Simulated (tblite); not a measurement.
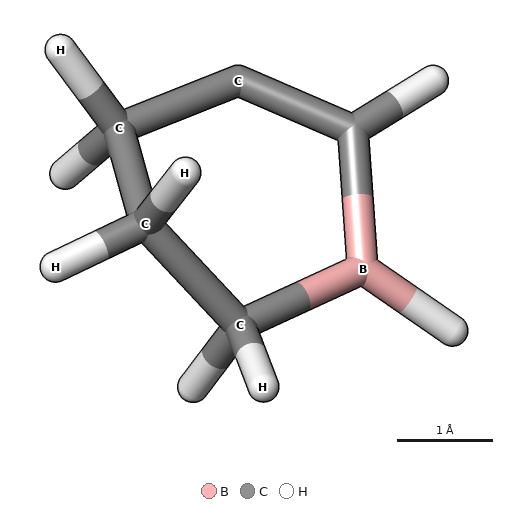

The structure (stick view, seen at a tilt). Bond lengths as drawn: B–C 1.54 to 1.58 Å, B–H 1.17 Å, C–C 1.32 to 1.54 Å and C–H 1.08 to 1.10 Å.

**Run report: C5H8B, frequency calculation**

- system: C5H8B, multiplicity 2, SMILES B1C=[C]CCC1
- method: GFN2-xTB harmonic vibrations, gas phase (tblite 0.8.0)

It belongs to a series of runs on one base structure; here: H removed from sp2 C.

The program's output
```
mode    cm-1     km/mol
  1     144.2      0.11
  2     219.8      1.48
  3     279.1      9.50
  4     402.2      2.42
  5     458.2      0.93
  6     578.6     10.46
  7     649.8     30.31
  8     748.6      2.03
  9     819.1     17.06
 10     830.8     94.86
 11     889.6     17.03
 12     896.0     12.40
 13     917.1      3.15
 14     971.0     12.04
 15     990.3     30.85
 16    1068.6      2.78
 17    1100.8      5.68
 18    1134.6     38.23
 19    1175.9     87.20
 20    1201.3      2.46
 21    1209.7     15.50
 22    1289.7      5.49
 23    1297.4      5.50
 24    1330.3      4.01
 25    1440.9      6.71
 26    1460.5      5.59
 27    1485.5      0.29
 28    1678.3    110.47
 29    2627.0    168.71
 30    2914.5     27.98
 31    2921.1     26.15
 32    2949.4     19.48
 33    2954.9     81.57
 34    2968.7     39.67
 35    2979.3     61.88
 36    3028.1     49.83
```

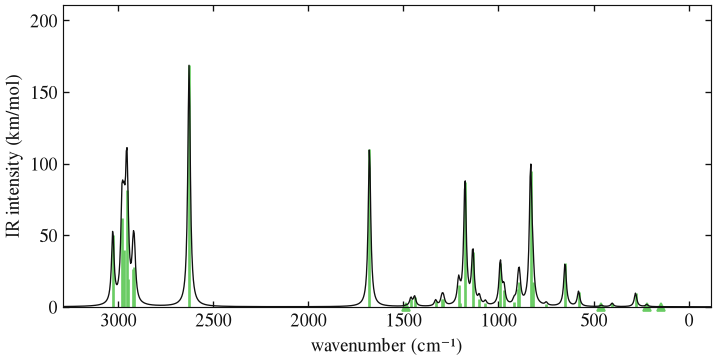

Harmonic infrared spectrum, unscaled: sticks (degenerate modes added up, dark ones marked on the axis) with a Lorentzian envelope of 16 cm⁻¹ full width, scaled to the tallest stick. 36 modes from 144 to 3028 cm⁻¹, none imaginary. The strongest line is at 2627 cm⁻¹ (169 km/mol).

The run was set up as follows.

Input
```
{"job": {"kind": "ir", "xc": "GFN2-xTB", "basis": "xTB"}, "charge": 0, "multiplicity": 2}
B      0.972424    -1.218905    -0.219327
C      1.782759     0.032134     0.184336
C      1.134712     1.176388     0.166183
C     -0.292689     1.450581     0.016610
C     -1.115323     0.207450     0.409777
C     -0.594485    -1.034830    -0.316457
H      1.506259    -2.211016    -0.539252
H      2.853897    -0.000763     0.334819
H     -0.589667     2.303278     0.633867
H     -0.486048     1.718816    -1.028085
H     -2.169121     0.388038     0.183306
H     -1.020610     0.055618     1.487388
H     -0.848344    -0.953923    -1.380883
H     -1.134442    -1.913338     0.045551
```

The first line tells a small driver script what to run in tblite; the rest is the geometry in Å.

Launched with:
```bash
OMP_NUM_THREADS=1 python <driver script> task.json out
```

Key numbers

```json
{"quantity": "outcome", "value": "converged"}
{"quantity": "total energy", "value": "−432.6026 eV"}
{"quantity": "zero-point energy", "value": "71.4940 kcal/mol"}
{"quantity": "hardware", "value": "1 CPU thread, shared host"}
{"quantity": "wall time", "value": "0.96 s"}
{"quantity": "peak memory", "value": "0.18 GiB"}
```

Hardware: one thread of AMD EPYC. The machine was shared with other jobs.
